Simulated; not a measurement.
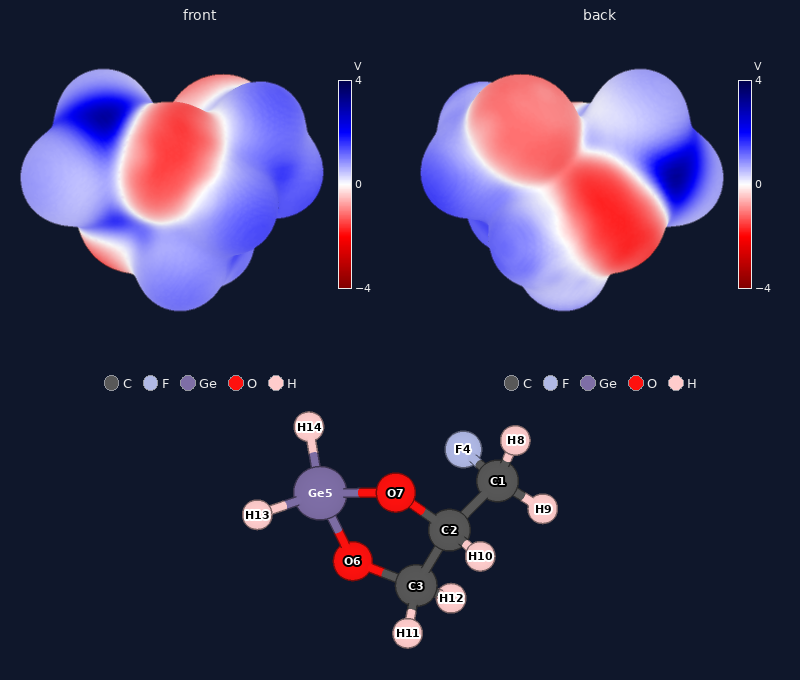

Figure 1: C$_{3}$H$_{7}$FGeO$_{2}$. The molecular electrostatic potential painted on the density surface at 0.004 e/bohr³, seen from the front and from behind; the colour scale runs from red (negative) to blue (positive). The bare structure is drawn below in the same view.

Geometry: B3LYP/def2-SVP.

Theory: isolated molecule in a Gaussian basis; Kohn-Sham density functional theory, functional PBE0.

| atom | x (Å) | y (Å) | z (Å) |
| --- | --- | --- | --- |
| C | 2.2347 | -1.7788 | 0.6081 |
| C | 1.2605 | -0.7215 | 1.1041 |
| C | -0.2353 | -1.1378 | 0.9661 |
| F | 1.9492 | -2.1176 | -0.7054 |
| Ge | 0.2620 | 0.6044 | -0.9475 |
| O | -0.7491 | -0.7247 | -0.2882 |
| O | 1.4591 | 0.4956 | 0.3972 |
| H | 3.2636 | -1.3830 | 0.6477 |
| H | 2.1703 | -2.6924 | 1.2261 |
| H | 1.4890 | -0.5439 | 2.1715 |
| H | -0.8166 | -0.6717 | 1.7848 |
| H | -0.3448 | -2.2320 | 1.0571 |
| H | -0.4280 | 1.9811 | -0.8977 |
| H | 0.8202 | 0.2423 | -2.3329 |

Describe the electrostatic potential map.

The most negative region (about −1.7 V) lies over O6, the most positive (about +3.0 V) over Ge5. O6 is a likely acceptor of a hydrogen bond.

The run behind this (14 atoms in its input) took 7.5 s of wall time on 4 threads of Arm Neoverse V1. Command: `dft run input.yaml --threads 4 --pin off --max-ram 7830MiB --events-out events.jsonl --progress --plain --runs-dir runs`. The host was shared, and the program was a development build.
